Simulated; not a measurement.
# 2H-VOS under NbSi2N4, AA: dipole of the cell against applied field, fitted and tested on a withheld row

System: 2H-VOS under NbSi2N4, AA, 1 S, 1 V, 1 O, 4 N, 2 Si and 1 Nb in the cell. Cell as run: a = 2.948, b = 2.948, c = 30.173 Å, angles 90.0, 90.0, 120.0°, 10 atoms. From the study “Stack of 2H-VOS under NbSi2N4, unshifted in a perpendicular field”.

Method: plane-wave DFT, PBE-D3(BJ), built-in PAW; response to a field along the normal, atoms held. The program's warnings: seeded moment not kept, vacuum below Fermi and xc potential rough in thin density. There is no gap over 0.03 eV, with or without the field. Spin-orbit coupling is left out. The outer anions sit over the metal atoms, one of several polytypes of such layers and not the lowest for every compound.

The table, with one value held back:

```
applied field (V/Å)  dipole of the cell (e·Å)
              -0.25                   -0.1394
              -0.03                   -0.0142
                  0                    0.0028
               0.03                    0.0199
               0.15                         ?
               0.25                    0.1450
```

Q: Choose a law, fit it, and give the withheld dipole of the cell (applied field = 0.15 V/Å).

**Law.** In a weak field the induced dipole is proportional to the field, so the points should lie on a straight line whose intercept is the permanent dipole. In symbols, p = c0 + c1 F, with dipole of the cell in e·Å.

**Fit.** Least squares on 5 rows: the means are 0 for F and 0.00282 for the value; the sums about the means are Sxx = 0.1268 and Sxy = 0.072123. So c1 = Sxy/Sxx = 0.568793 and c0 = 0.00282 − c1 × 0 = 0.00282.

```
applied field (V/Å)  computed       fit  computed − fit
              -0.25   -0.1394  -0.13938        -0.00002
              -0.03   -0.0142  -0.01424         0.00004
                  0    0.0028   0.00282        -0.00002
               0.03    0.0199   0.01988         0.00002
               0.25    0.1450   0.14502        -0.00002
```

The slope, 0.569 e Å²/V, is the response of the cell; times 14.40 eV Å it is a polarisability volume α of 8.19 Å³. Over the cell's area of 7.524 Å², 4πα/A = 13.7 Å, which in a slab model is d (1 − 1/ε).

**Prediction.** At applied field = 0.15 V/Å the law predicts 0.08814 e·Å. The computed value is 0.0881 e·Å, within one unit of its last digit of the prediction. The row lies between fitted rows, so this is an interpolation. The miss is of the size of the rounding of the printed values.

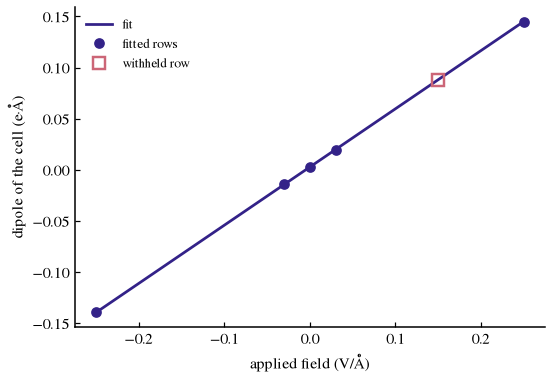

The rows, the fitted law and the withheld row.

Wall times in the study that this comes from, which may hold more runs than are used here (PBE-D3(BJ), spin-polarised, NbVSi2SN4O, 10 atoms, k-mesh 18×18×1, cutoff 420 eV), all on 4 threads of Arm Neoverse V1, shared host:

| run | runs | wall time |
| --- | --- | --- |
| SCF, bands and DOS | 2 | 2.9 to 3 min each |
| SCF and bands | 4 | 79 s to 2.9 min each |

[Logs are printed without paths, hosts, clocks, repeated set-up lines and the standing remarks that a program may print on its own settings, such as how far it seeks lower states.]

[Hosts, paths, dates, database ids (printed as entryN), source tags and the programs' standing remarks are cut or masked in the printed files.]

[Maps of the electrostatic potential energy from the program leave out the sawtooth potential of an applied field or a dipole correction, so their vacuum need not be flat; planar profiles and work functions include it.]
